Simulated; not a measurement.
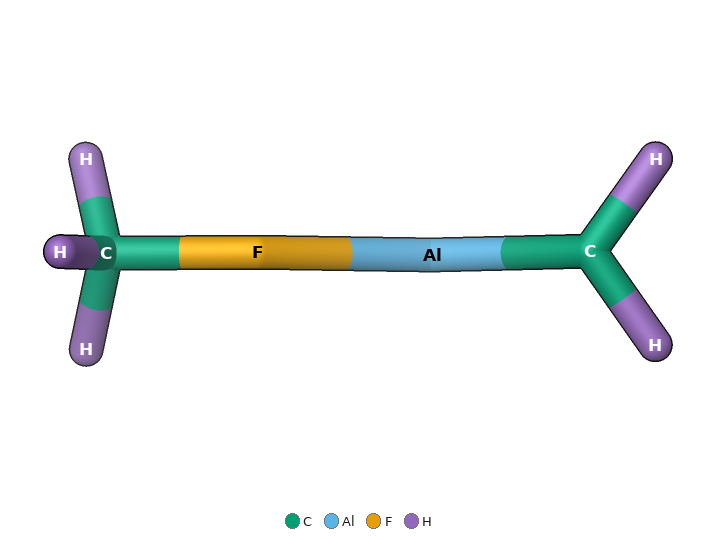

The picture shows the input geometry.

Input file:

```yaml
crystal:
  periodic: [false, false, false]
  atoms:
    - {symbol: C, position_ang: [-0.948021, 1.877071, -0.364879]}
    - {symbol: Al, position_ang: [0.069058, -1.176922, -0.367382]}
    - {symbol: C, position_ang: [1.312309, -2.150076, 0.673055]}
    - {symbol: F, position_ang: [-0.183662, 0.652806, 0.039296]}
    - {symbol: H, position_ang: [-0.599932, 2.643844, 0.347002]}
    - {symbol: H, position_ang: [-2.013477, 1.616947, -0.243639]}
    - {symbol: H, position_ang: [-0.652985, 2.080884, -1.408392]}
    - {symbol: H, position_ang: [0.850723, -2.989432, 1.245723]}
    - {symbol: H, position_ang: [2.165986, -2.555110, 0.079225]}
basis:
  gaussian: {orbitals: def2-TZVP}
total_charge: 1
hamiltonian: {xc: pbe0, dispersion: d4}
relax: {f_tol: 0.005, max_steps: 200}
```

It was started with:

```sh
dft run in.yaml --threads 2 --pin off --events-out ev --progress --plain --max-ram 4352MiB
```

Result (its end):

```
mean field -11452.96923143 eV, -420.8888561537 hartree, gradient 1.1e-5 eV, S^2 0.000000; 1 other end points of the search recorded, 0 dependent functions left out
the calculation of the forces begins
reference -11452.96926369 eV, -420.8888573393 hartree; 19, 19 occupied and 141, 141 virtual orbitals, 1015 factors
Total energy: -11453.06554217 eV, -420.8923955081 hartree
Atom 0 at    -0.939393     1.859806    -0.362093 Å, force     0.001535     0.000363     0.002109 eV/Å
Atom 1 at     0.065534    -1.160262    -0.361616 Å, force    -0.000664    -0.001500    -0.000959 eV/Å
Atom 2 at     1.298861    -2.127558     0.667124 Å, force     0.000880     0.001231     0.001150 eV/Å
Atom 3 at    -0.187190     0.633640     0.027117 Å, force    -0.002933     0.002701    -0.002650 eV/Å
Atom 4 at    -0.586947     2.602611     0.345447 Å, force     0.000284    -0.000218     0.000329 eV/Å
Atom 5 at    -1.987020     1.603196    -0.240943 Å, force     0.000349    -0.001339     0.000319 eV/Å
Atom 6 at    -0.647232     2.060124    -1.388013 Å, force     0.000932    -0.001199     0.000019 eV/Å
Atom 7 at     0.843030    -2.951476     1.231328 Å, force     0.000069     0.000066    -0.000410 eV/Å
Atom 8 at     2.140357    -2.520069     0.081658 Å, force    -0.000451    -0.000106     0.000094 eV/Å
Dipole moment:    -0.377226     0.399617    -0.276027 e Å
```

Run time: the PBE0-D4/def2-TZVP run behind this (9 atoms in its input) took 31 s on 2 threads of Arm Neoverse V2. The host was shared with other jobs. The program was a development build.
